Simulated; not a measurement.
# Density-of-states calculation of Zr4S3

The run: density-of-states calculation of Zr4S3 (Cm, 14 atoms in the cell). Method and program: DFT PBE, scalar-relativistic, plane waves, PAW, no spin polarisation.

The structure was built on a prototype by a generator; it need not be a known phase. It belongs to a series of runs on one base structure; here: 2 of 8 S atoms taken out at random, relaxed.

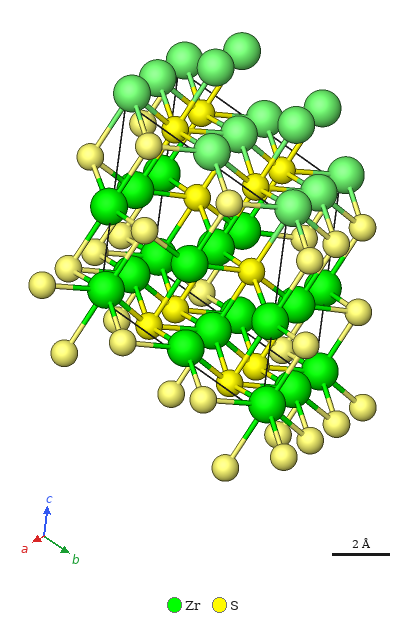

Figure 1. The input geometry (ball-and-stick view of the reduced cell, seen slightly off an axis; neighbours outside the cell are drawn fainter). An atom can appear more than once, as a periodic image.

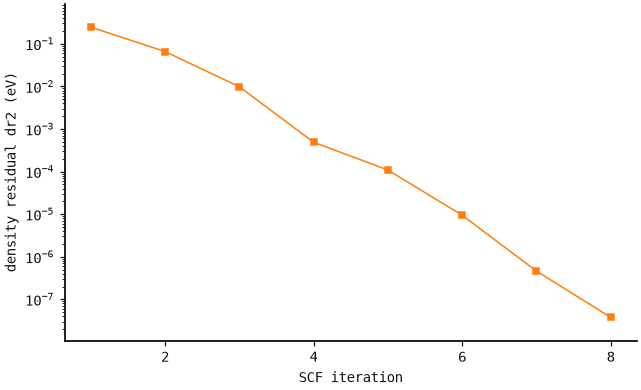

Figure 2. Convergence of the self-consistent field: density residual dr2 against the SCF iteration. The residual falls at every step.

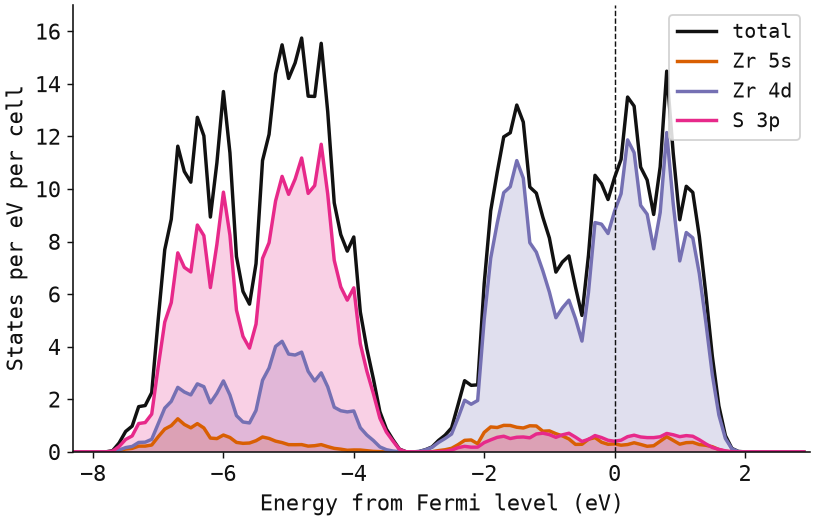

Figure 3. Density of states (projected on Löwdin-orthogonalised atomic shells), with energies from the Fermi level. There are states at the Fermi level: a metal at this level of theory.

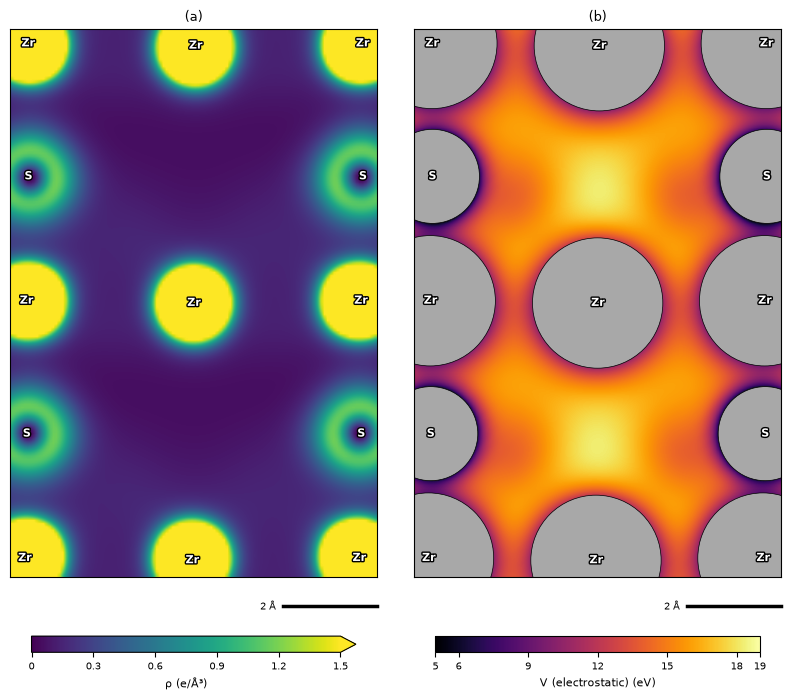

Figure 4. (a) valence electron density; (b) electrostatic potential energy of an electron on the (101̄) plane of the calculation cell. Grey discs, where drawn, cover atomic cores. Atoms in the plane: Zr and S. Zr–S (2.64 Å): ρ at the midpoint is about 0.32 e/Å³. Zr–S (2.82 Å): ρ at the midpoint is about 0.23 e/Å³. Away from the nuclei the density in this plane falls to 0.05 e/Å³ at its lowest. Outside the cores the potential energy rises away from the atoms and is highest about 2.4 Å from the nearest atoms; outside the discs it spans about 12 eV, and its zero is arbitrary. In a PAW calculation such maps are meaningful between the atoms, not at the nuclei.

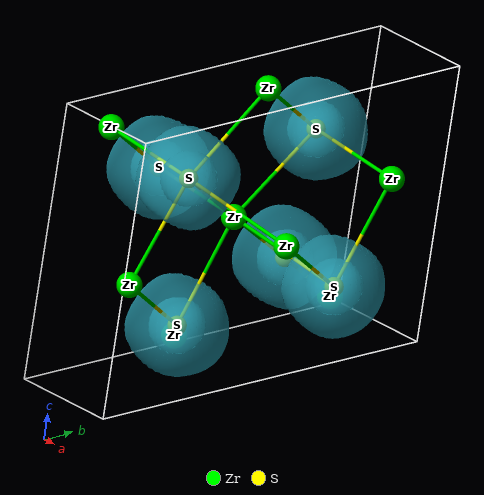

Figure 5. Isosurface of the electron localisation function at 0.75 (cyan), seen slightly off an axis. Core shells and regions of very low density are left out. Sticks mark near contacts. The outline is the calculation cell. Profiles from the grid: Zr–S (2.57 Å): the ELF is about 0.25 at the midpoint (a polar contact without a shared pair, in a metal). Zr–S (2.64 Å): the ELF is about 0.20 at the midpoint; no shared pair; the contact is polar.

These pictures come from the run below.

Input file
```yaml
crystal:
  lattice:
    - [-5.032526, -0.010315, 5.470304]
    - [-5.017153, -5.017138, 0.022694]
    - [-0.010165, -5.032651, 5.470275]
  atoms:
    - { symbol: Zr, position: [0.476948813, 0.0247880608, 0.9761752943] }
    - { symbol: Zr, position: [0.4765831063, 0.5247803048, 0.9765307484] }
    - { symbol: Zr, position: [0.5326793588, 0.9648221405, 0.5322603524] }
    - { symbol: Zr, position: [0.5370775124, 0.4596857614, 0.5366325948] }
    - { symbol: Zr, position: [0.0370796965, 0.9596878084, 0.0366301118] }
    - { symbol: Zr, position: [0.0326575789, 0.4648457358, 0.0322355739] }
    - { symbol: Zr, position: [0.976589373, 0.0247879635, 0.4765234677] }
    - { symbol: Zr, position: [0.9769527626, 0.5247838664, 0.4761645784] }
    - { symbol: S, position: [0.2788294065, 0.7222121827, 0.2783981622] }
    - { symbol: S, position: [0.2231235766, 0.7749879527, 0.7226227095] }
    - { symbol: S, position: [0.2230624712, 0.2749882698, 0.7226895378] }
    - { symbol: S, position: [0.7230584302, 0.7749921054, 0.2227012041] }
    - { symbol: S, position: [0.723116463, 0.2749795476, 0.2226315202] }
    - { symbol: S, position: [0.7788301337, 0.2222122652, 0.7783979498] }
basis:
  ecutwfc: 420
kpoints:
  mp_grid: { grid: [6, 6, 6] }
hamiltonian:
  xc: pbe
scf:
  occupations: { method: gaussian, width: 0.1 }
  n_extra_bands: 8
output:
  forces: true
  stress: true
  eigenvalues: true
  populations: true
  dos:
    method: { smearing: { sigma: 0.1, scheme: gaussian } }
    projected: true
    de: 0.02
  write_density: true
  write_potential: true
  elf: true
  volumetric_format: npy
```

Command:
```bash
dft run input.yaml --threads 4 --pin off --max-ram 9216MiB --backend cpu --events-out ev --progress --plain --runs-dir out
```

The program's output
```
scf.n_extra_bands = 8 over 66 filled bands (N_el = 132.0): the run solves 74 bands
Engine: dft, x86_64-unknown-linux-gnu
Pseudopotentials: kind: paw
Pseudopotential: Zr, paw, valence charge 12, recommended cutoff 420 eV (normal), Zr.paw
Pseudopotential: S, paw, valence charge 6, recommended cutoff 420 eV (normal), S.paw
Functional definition: PBE
  parameter kappa = 0.804
  parameter beta = 0.06672455060314922
  exchange = pbe_x(kappa = kappa, mu = beta*pi^2/3)
  correlation = pbe_c(beta = beta)
Crystal: 14 atoms, lattice volume = 275.104 Å³
Basis set: ecut = 420 eV, 5369 PW (Γ), exchange–correlation on 100×96×100 points (8 copies of the dense FFT grid, shifted against one another)
Bands: 74, of which v1, the nominal top of the filled ones, is band 66 counted from 1 (65 counted from 0)
Symmetry: 1 space group operations
Space group: P1 (ITA 1), of the structure as read, at distance tolerance 6.5e-5 Å
k-points: 112 of 216 (time reversal used)
Non-local potential: Zr, projectors of the file, l = 0: 3, l = 1: 2, l = 2: 2, l = 3: 2
Non-local potential: S, projectors of the file, l = 0: 2, l = 1: 2, l = 2: 2
PAW form: soft (Blöchl's): semilocal exchange-correlation on the pseudo side does not see the compensation charge
PAW one-centre angular grid: Zr, 590 points (default); XC on 64 Gauss nodes
PAW one-centre angular grid: S, 110 points (default); XC on 64 Gauss nodes
Initial density: superposition of atomic densities (neutral atoms: chi_scale 0, normalization atom), corrected by the library's trained network
Initial wavefunctions: pseudopotential atomic-orbital guess
Functional: x = pbe(κ = 0.804, μ = 0.2195149727645171), c = pbe(β = 0.06672455060314922)
SCF iter   1: F=—  HF=-38900.376721 eV  |F-HF|=—  |Δ(HF+E_count)|=         —  Δρ=5.69e-3  dr2=2.47e-1  ethr=1.77e-3  ⟨swp⟩=6.5  Hψ=33350  notcnv=0
preconditioner: auto → Kerker (q_TF=auto, 2.414 Å⁻¹)  [metal: Δε(μ)=0.008 eV  Ē_g=6.458 eV  σ=0.100 eV  W_gap=0.04  n_scr=60 (ndim 8)  ℏωp=18.5 eV  f_vac=0.000  D(μ)=10.02/eV (n_scr^D=64)]
SCF iter   2: F=—  HF=-38900.343418 eV  |F-HF|=—  |Δ(HF+E_count)|=   3.33e-2  Δρ=3.00e-3  dr2=6.59e-2  ethr=1.87e-4  ⟨swp⟩=1.4  Hψ=9994  notcnv=0
SCF iter   3: F=—  HF=-38900.334648 eV  |F-HF|=—  |Δ(HF+E_count)|=   8.77e-3  Δρ=9.65e-4  dr2=9.82e-3  ethr=4.99e-5  ⟨swp⟩=2.0  Hψ=10900  notcnv=0
SCF iter   4: F=—  HF=-38900.333044 eV  |F-HF|=—  |Δ(HF+E_count)|=   1.60e-3  Δρ=2.85e-4  dr2=4.89e-4  ethr=7.44e-6  ⟨swp⟩=2.0  Hψ=11310  notcnv=0
SCF iter   5: F=—  HF=-38900.333009 eV  |F-HF|=—  |Δ(HF+E_count)|=   3.48e-5  Δρ=1.26e-4  dr2=1.09e-4  ethr=3.71e-7  ⟨swp⟩=2.0  Hψ=11320  notcnv=0
SCF iter   6: F=—  HF=-38900.332997 eV  |F-HF|=—  |Δ(HF+E_count)|=   1.17e-5  Δρ=4.21e-5  dr2=9.45e-6  ethr=8.28e-8  ⟨swp⟩=2.0  Hψ=10589  notcnv=0
SCF iter   7: F=—  HF=-38900.332712 eV  |F-HF|=—  |Δ(HF+E_count)|=   2.86e-4  Δρ=9.83e-6  dr2=4.62e-7  ethr=7.16e-9  ⟨swp⟩=2.0  Hψ=9626  notcnv=0  defer=1
SCF iter   8: F=-38900.332711 eV  HF=-38900.332712 eV  |F-HF|=1.95e-8  |Δ(HF+E_count)|=   1.75e-8  Δρ=2.39e-6  dr2=3.78e-8  ethr=7.58e-11  ⟨swp⟩=14.4  Hψ=57114  notcnv=0
SCF 1 converged in 8 iterations: F = -38900.332711 eV  dr2 = 3.78e-8
  greatest PAW one-centre occupation: 0.996 electrons in one spin orbital (limit 2), on the Zr atom at site 1 (counted from 0), in its partial waves of l = 0
SCF converged after 8 iterations
Free energy (F): -38900.332711 eV
Harris-Foulkes:  -38900.332712 eV  (|F-HF|=1.95e-8)
Internal energy: -38900.280362 eV  (E = F + TS)
E sigma→0 (E₀):  -38900.306537 eV
Entropy (-TS):   -0.052349 eV (-3.739 meV/atom)
Fermi energy:    13.371269 eV
--- Per-component energies (eV) ---
  E_band       = -733.335105
  E_kinetic    = 3327.296050
  E_local      = -6019.096962  (includes V_loc(G=0)·N_el)
  E_nonlocal   = 806.225624
  E_hartree    = 1945.924063
  E_xc         = -1887.025315
  E_vxc        = -2067.665519  (∫ρ·V_xc dr)
  E_paw        = -27234.038398  (= ΣΔE_a)
  E_vpaw       = -671.945244  (= ΣTr[D̂ρ^β])
  E_aug_tail   = 0.000204  (compensation charges beyond the density's cutoff)
  E_ewald      = -9839.565628
  E_smearing   = -0.052349  (= −TS)
  E_closure    = -0.000000  (closes the sum)
  Σ components = -38900.332711   (vs F -38900.332711, Δ=0.00e0)
--- Forces (eV/Å), atoms counted from 1 ---
  atom   1  Zr     0.00502409    -0.00137035    -0.01559736
  atom   2  Zr    -0.00161187     0.00502913    -0.01535272
  atom   3  Zr    -0.00628059    -0.00597540     0.06549138
  atom   4  Zr     0.00001874    -0.00023137     0.02402261
  atom   5  Zr     0.00015477    -0.00027144     0.02401317
  atom   6  Zr    -0.00619357    -0.00589933     0.06592122
  atom   7  Zr    -0.00144761     0.00504488    -0.01535193
  atom   8  Zr     0.00501242    -0.00153415    -0.01537618
  atom   9  S      0.00117963     0.00097442     0.03219389
  atom  10  S     -0.00140957     0.00299759    -0.04541348
  atom  11  S      0.00304555    -0.00152203    -0.04552714
  atom  12  S      0.00304396    -0.00125032    -0.04576317
  atom  13  S     -0.00168220     0.00301344    -0.04545841
  atom  14  S      0.00114701     0.00099532     0.03217757
  max |Σ_I F_I| component: 2.06e-5 eV/Å
--- Stress (GPa, compression-positive) ---
       -0.200200       0.010696       0.016987
        0.010696      -0.199318       0.016864
        0.016987       0.016864      -0.194593
  P = ⅓ Tr σ = -0.1980 GPa (-1.980 kbar)
--- Band table (eV; the first three rows and the last of 112) ---
  k-point 0: bands = ["-36.1806", "-36.1744", "-35.9914", "-35.9807", "-35.9375", "-35.9372", "-35.9354", "-35.9239", "-14.5320", "-14.5309", "-14.5178", "-14.4294", "-14.4285", "-14.3843", "-14.1436", "-14.1433", "-14.1057", "-14.1002", "-14.0988", "-14.0962", "-14.0684", "-14.0547", "-14.0476", "-14.0456", "-14.0007", "-14.0007", "-13.9571", "-13.8395", "-13.7709", "-13.7692", "-13.7461", "-13.7288", "-2.0186", "-1.1178", "-1.0278", "-0.6425", "-0.6402", "-0.5126", "5.7827", "6.3133", "6.5177", "6.5215", "7.3292", "7.4348", "7.4377", "8.1869", "8.2031", "8.2191", "8.2401", "8.3083", "8.8522", "9.1823", "9.1867", "9.5277", "9.8637", "9.8710", "10.5203", "10.7283", "11.3625", "11.3639", "12.5697", "12.6746", "12.6875", "12.8897", "13.1336", "13.5564", "13.5829", "13.5960", "13.8364", "14.2828", "14.2913", "14.3628", "14.8330", "14.9264"]
  k-point 1: bands = ["-36.1800", "-36.1747", "-35.9908", "-35.9816", "-35.9374", "-35.9363", "-35.9356", "-35.9248", "-14.5220", "-14.5167", "-14.4973", "-14.4304", "-14.4186", "-14.3807", "-14.1752", "-14.1427", "-14.1220", "-14.1042", "-14.0986", "-14.0925", "-14.0656", "-14.0529", "-14.0496", "-14.0354", "-14.0095", "-13.9966", "-13.9612", "-13.8519", "-13.7738", "-13.7667", "-13.7490", "-13.7334", "-1.9375", "-1.0852", "-0.9920", "-0.7741", "-0.6710", "-0.5196", "5.8649", "6.4308", "6.5909", "6.6945", "7.2390", "7.3930", "7.3981", "8.0432", "8.1544", "8.2760", "8.3724", "8.5557", "8.8144", "8.8402", "9.0858", "9.4690", "9.5750", "9.7190", "10.7492", "10.9980", "11.3840", "11.4052", "12.3879", "12.6597", "12.7069", "12.9871", "13.0782", "13.3258", "13.3944", "13.4450", "13.9422", "14.1794", "14.4265", "14.4584", "14.9289", "14.9969"]
  k-point 2: bands = ["-36.1786", "-36.1755", "-35.9891", "-35.9838", "-35.9371", "-35.9360", "-35.9339", "-35.9273", "-14.4941", "-14.4805", "-14.4446", "-14.4385", "-14.4115", "-14.3688", "-14.2225", "-14.1735", "-14.1409", "-14.1163", "-14.0998", "-14.0826", "-14.0791", "-14.0424", "-14.0389", "-14.0317", "-14.0153", "-13.9799", "-13.9736", "-13.8898", "-13.7729", "-13.7621", "-13.7568", "-13.7440", "-1.7124", "-1.0554", "-0.9964", "-0.8916", "-0.7567", "-0.6067", "6.1328", "6.7605", "6.7843", "6.9550", "7.0913", "7.2563", "7.3177", "8.0068", "8.1753", "8.2166", "8.4659", "8.6090", "8.6754", "8.8551", "8.8631", "8.8966", "9.3647", "9.4149", "11.1181", "11.4743", "11.6058", "11.6640", "12.0153", "12.3429", "12.5502", "12.8019", "13.1623", "13.2224", "13.3310", "13.3997", "13.5243", "14.0584", "14.4886", "14.5241", "14.6902", "14.7354"]
  k-point 111: bands = ["-36.1769", "-36.1769", "-35.9867", "-35.9866", "-35.9364", "-35.9363", "-35.9308", "-35.9307", "-14.4615", "-14.4615", "-14.4420", "-14.4420", "-14.3804", "-14.3804", "-14.2274", "-14.2274", "-14.1320", "-14.1320", "-14.0940", "-14.0939", "-14.0598", "-14.0597", "-14.0316", "-14.0315", "-13.9941", "-13.9940", "-13.9405", "-13.9405", "-13.7626", "-13.7625", "-13.7574", "-13.7574", "-1.3937", "-1.3937", "-0.8776", "-0.8775", "-0.7504", "-0.7504", "6.5444", "6.5444", "7.0284", "7.0284", "7.1473", "7.1474", "7.5295", "7.5296", "8.3311", "8.3312", "8.4199", "8.4200", "8.6518", "8.6519", "8.9561", "8.9561", "9.1672", "9.1673", "11.5795", "11.5796", "11.8482", "11.8483", "12.0522", "12.0523", "12.2947", "12.2948", "13.2610", "13.2611", "13.4326", "13.4327", "13.6338", "13.6340", "14.4204", "14.4204", "14.4787", "14.4789"]
--- Löwdin populations: 14 sites ---
  site symbol       q [e]
     0     Zr     11.7457
     1     Zr     11.7457
     2     Zr     11.7462
     3     Zr     11.7184
     4     Zr     11.7184
     5     Zr     11.7462
     6     Zr     11.7458
     7     Zr     11.7457
     8      S      6.1469
     9      S      6.1673
    10      S      6.1673
    11      S      6.1673
    12      S      6.1673
    13      S      6.1469
  spilling = 0.008522 (of n_electrons = 132.000000)
```

Results in brief

```json
{"quantity": "outcome", "value": "converged"}
{"quantity": "space group (tolerance 0.01 Å)", "value": "Cm (8)"}
{"quantity": "electrons treated", "value": "132"}
{"quantity": "free energy", "value": "−38900.3327 eV"}
{"quantity": "Fermi energy", "value": "13.371 eV"}
{"quantity": "gap on the k-point mesh", "value": "none (metallic)"}
{"quantity": "pressure", "value": "−0.20 GPa"}
{"quantity": "largest force (length of the vector)", "value": "0.066 eV/Å"}
{"quantity": "hardware", "value": "4 threads of AMD EPYC (Zen 5), 32 GiB of memory available, shared host"}
{"quantity": "wall time", "value": "24 s (CPU time 94 s)"}
{"quantity": "peak memory", "value": "1.8 GiB"}
```
